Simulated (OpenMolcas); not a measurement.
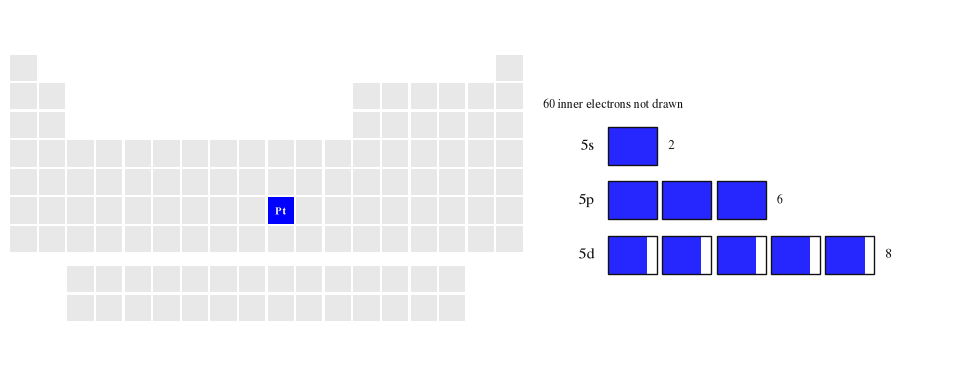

Fig. 1: Left, the place of platinum in the periodic table; right, the outer shells of the leading configuration of the lowest level: a box for each of the 2l + 1 orbitals, shaded by the share of the shell that is filled, with the electron count at the right.

Pt²⁺ complex: multiconfigurational calculation

System: Pt²⁺ with 6 ligands (O; octahedron, 2.106 Å), embedded in MgO by model potentials and point charges, whose field is part of the energies.
Method: state-averaged SS-CASPT2, IPEA shift 0.25, imaginary shift 0.1 hartree, closed shells 5s 5p of the metal and the valence shells of the ligands correlated, active space 8 electrons in the shell 5d, basis ANO-RCC-VTZP on the metal and ANO-RCC-VDZP on the ligands, DKH2 scalar Hamiltonian, spin-orbit coupling by RASSI with atomic mean-field integrals (OpenMolcas).

## Input file
```
&GATEWAY
Basis set
Pt.ANO-RCC-VTZP.
Pt1 0.0 0.0 0.0 Angstrom
End of basis
Basis set
O.ANO-RCC-VDZP.
L1 2.106000 0.000000 0.000000 Angstrom
L2 0.000000 2.106000 0.000000 Angstrom
L3 0.000000 0.000000 2.106000 Angstrom
End of basis
Basis set
Mg.EMB-AIMP.Pascual.0s.0s.ECP.MgO.
PseudoCharge
* 43 symmetry-unique lattice sites within 7.6 angstrom
End of basis
Basis set
O.EMB-AIMP.Pascual.0s.0s.ECP.MgO.
PseudoCharge
* 55 symmetry-unique lattice sites within 7.6 angstrom
End of basis
Symmetry
XYZ
AngMom=0.0 0.0 0.0
AMFI
RICD
XField
997 Angstrom 0
* Evjen-weighted lattice charges
&SEWARD
&RASSCF
FileOrb=start.orb
Symmetry=1
Spin=3
nActEl=8 0 0
Inactive=30 34
Ras2=5 0
CIRoot=10 10 1
SDav=10
CIMx=300
Iter=150 100
PrWF=0.3
OrbListing=Nothing
MaxOrb=0
LevShft=1.0
>>> COPY $Project.JobIph JOB001
&RASSCF
FileOrb=start.orb
Symmetry=1
Spin=1
nActEl=8 0 0
Inactive=30 34
Ras2=5 0
CIRoot=15 15 1
SDav=15
CIMx=300
Iter=150 100
PrWF=0.3
OrbListing=Nothing
MaxOrb=0
LevShft=1.0
>>> COPY $Project.JobIph JOB002
&RASSI
NrOfJobIphs=2 10 15
1 2 3 4 5 6 7 8 9 10
1 2 3 4 5 6 7 8 9 10 11 12 13 14 15
IphNames
JOB001
JOB002
EJob
SpinOrbit
DIPRint=1.0
SOCoupling=1000.0
Subsets=2
Property=9
'ANGMOM' 1 'ANGMOM' 2 'ANGMOM' 3 'MLTPL  1' 1 'MLTPL  1' 2 'MLTPL  1' 3
'AMFI' 1 'AMFI' 2 'AMFI' 3
SOProperty=3
'ANGMOM' 1 'ANGMOM' 2 'ANGMOM' 3
>>> COPY JOB001 $Project.JobIph
&CASPT2
Multistate=10 1 2 3 4 5 6 7 8 9 10
NoMult
Frozen=17 19
IPEA=0.25
Imaginary=0.1
MaxIter=60
WThr=0.0 0.3 0.05
PrWF=0.5
NoMix
>>> COPY JOB002 $Project.JobIph
&CASPT2
Multistate=15 1 2 3 4 5 6 7 8 9 10 11 12 13 14 15
NoMult
Frozen=17 19
IPEA=0.25
Imaginary=0.1
MaxIter=60
WThr=0.0 0.3 0.05
PrWF=0.5
NoMix
```

The file start.orb holds starting orbitals from an earlier step. A driver script formed the levels outside the program, from RASSI's spin-orbit matrix and the CASPT2 energies (for multi-state variants, the effective Hamiltonian), averaged over the components of each term or state. The log and the time are those of the CASPT2 step.

Run as:
```bash
OMP_NUM_THREADS=1 MOLCAS_MEM=2457 MOLCAS_PROJECT=a pymolcas a.inp > a.log  # once for each step of the input, in one work folder
```

## Log (extracts)
```
--- CASPT2 ---
Orbital specifications:
      -----------------------

      Symmetry species                           1   2
                                                ag  au
      Frozen orbitals                           17  19
      Inactive orbitals                         13  15
      Active orbitals                            5   0
      Secondary orbitals                        49  50
      Deleted orbitals                           0   0
      Number of basis functions                 84  84
Type of calculation                        SS-CASPT2
      Fock operator                              state-specific
      IPEA shift                                 0.25
      Real shift                                 0.00
      Imaginary shift                            0.10
      The input orbitals will be transformed to quasi-canonical
Reference energy:      -18854.8897848375
      E2 (Non-variational):      -1.7725037860
      Shift correction:          -0.0013758632
      E2 (Variational):          -1.7738796492
      Total energy:          -18856.6636644868
      Residual norm:              0.0000008938
      Reference weight:           0.68936
      Contributions to the CASPT2 correlation energy
      Active & Virtual Only:         -0.1643766538
      One Inactive Excited:          -0.3812679517
      Two Inactive Excited:          -1.2268591805
Reference energy:      -18854.7582909304
      E2 (Non-variational):      -1.7617297851
      Shift correction:          -0.0013810392
      E2 (Variational):          -1.7631108242
      Total energy:          -18856.5214017546
      Residual norm:              0.0000002738
      Reference weight:           0.69055
      Contributions to the CASPT2 correlation energy
      Active & Virtual Only:         -0.1598217487
      One Inactive Excited:          -0.3833832717
      Two Inactive Excited:          -1.2185247647
::    CASPT2 Root  1     Total energy: -18856.66366449
::    CASPT2 Root  2     Total energy: -18856.52140175
::    CASPT2 Root  3     Total energy: -18856.52104663
::    CASPT2 Root  4     Total energy: -18856.52104889
::    CASPT2 Root  5     Total energy: -18856.49681440
::    CASPT2 Root  6     Total energy: -18856.49685692
::    CASPT2 Root  7     Total energy: -18856.49689273
::    CASPT2 Root  8     Total energy: -18856.37260997
::    CASPT2 Root  9     Total energy: -18856.37258655
::    CASPT2 Root 10     Total energy: -18856.37293670
--- CASPT2 ---
Orbital specifications:
      -----------------------

      Symmetry species                           1   2
                                                ag  au
      Frozen orbitals                           17  19
      Inactive orbitals                         13  15
      Active orbitals                            5   0
      Secondary orbitals                        49  50
      Deleted orbitals                           0   0
      Number of basis functions                 84  84
Type of calculation                        SS-CASPT2
      Fock operator                              state-specific
      IPEA shift                                 0.25
      Real shift                                 0.00
      Imaginary shift                            0.10
      The input orbitals will be transformed to quasi-canonical
Reference energy:      -18854.8375409878
      E2 (Non-variational):      -1.7968585054
      Shift correction:          -0.0015498823
      E2 (Variational):          -1.7984083877
      Total energy:          -18856.6359493755
      Residual norm:              0.0000001260
      Reference weight:           0.68187
      Contributions to the CASPT2 correlation energy
      Active & Virtual Only:         -0.1665999449
      One Inactive Excited:          -0.4009244081
      Two Inactive Excited:          -1.2293341524
Reference energy:      -18854.8375409877
      E2 (Non-variational):      -1.7968968464
      Shift correction:          -0.0015490535
      E2 (Variational):          -1.7984458999
      Total energy:          -18856.6359868876
      Residual norm:              0.0000001262
      Reference weight:           0.68188
      Contributions to the CASPT2 correlation energy
      Active & Virtual Only:         -0.1666311778
      One Inactive Excited:          -0.4009315695
      Two Inactive Excited:          -1.2293340991
::    CASPT2 Root  1     Total energy: -18856.63594938
::    CASPT2 Root  2     Total energy: -18856.63598689
::    CASPT2 Root  3     Total energy: -18856.60019477
::    CASPT2 Root  4     Total energy: -18856.49424461
::    CASPT2 Root  5     Total energy: -18856.49424174
::    CASPT2 Root  6     Total energy: -18856.49297657
::    CASPT2 Root  7     Total energy: -18856.48263885
::    CASPT2 Root  8     Total energy: -18856.48302111
::    CASPT2 Root  9     Total energy: -18856.48303290
::    CASPT2 Root 10     Total energy: -18856.34579341
::    CASPT2 Root 11     Total energy: -18856.34579485
::    CASPT2 Root 12     Total energy: -18856.34570247
::    CASPT2 Root 13     Total energy: -18856.34571991
::    CASPT2 Root 14     Total energy: -18856.34574141
::    CASPT2 Root 15     Total energy: -18856.29616120
```

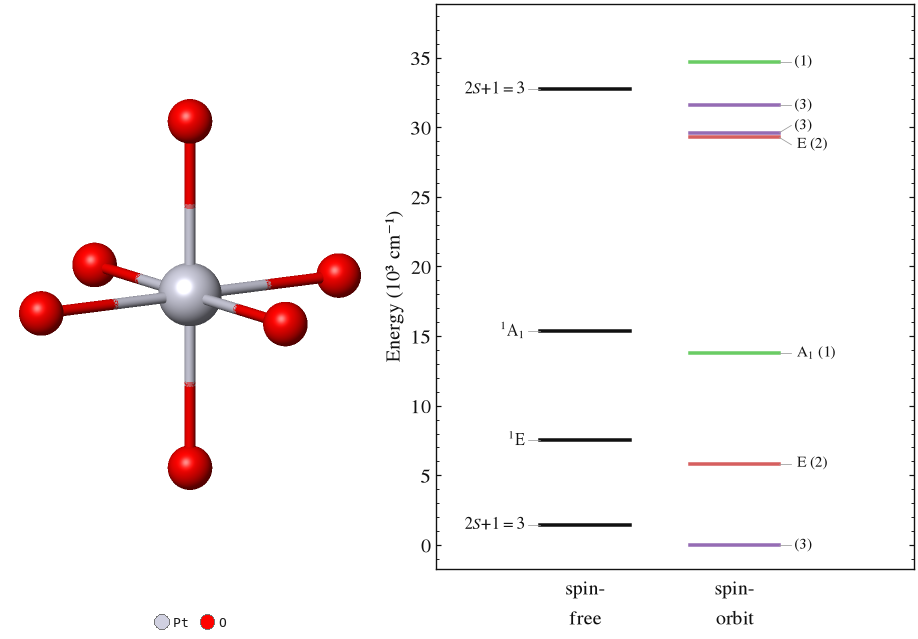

Fig. 2: Pt²⁺ (5d⁸) as a dopant in MgO, a cluster with its 6 nearest O²⁻ at 2.106 Å (octahedron) embedded in model potentials and point charges; the geometry was set, not optimised, and its levels. Labels give the representation in O, Td, D4 or D3 as the site allows (double group for half-integer spin) where it could be assigned and, in brackets, the degeneracy; spin-free states, where drawn, share the zero of the spin-orbit levels. The ground level is 3-fold degenerate, 99 % from states of spin multiplicity 3. The next level lies at 5,840 cm⁻¹ (E).

## Key numbers

- outcome: converged; degenerate states are split by up to 278 cm⁻¹
- energy of the lowest spin-free term: −18856.66366 hartree
- energy of the lowest spin-orbit level: −18856.67020 hartree
- CASPT2 correlation energy: −1.7739 hartree
- largest spread among components of a term: 278.3 cm⁻¹
- lowest reference weight: 0.678
- hardware: 1 thread of AMD EPYC (Zen 5), 16 GiB of memory available, shared host
- wall time: 53 s
- peak memory: 0.6 GiB

## Remarks

The components of ¹ (unassigned), which symmetry makes degenerate, are split by 278 cm⁻¹ in CASPT2, and those of 3 more by over 50 cm⁻¹. This is an artefact; the levels of such states rest on averages and are uncertain by about as much. Caveats: the geometry is set by hand, with no relaxation.
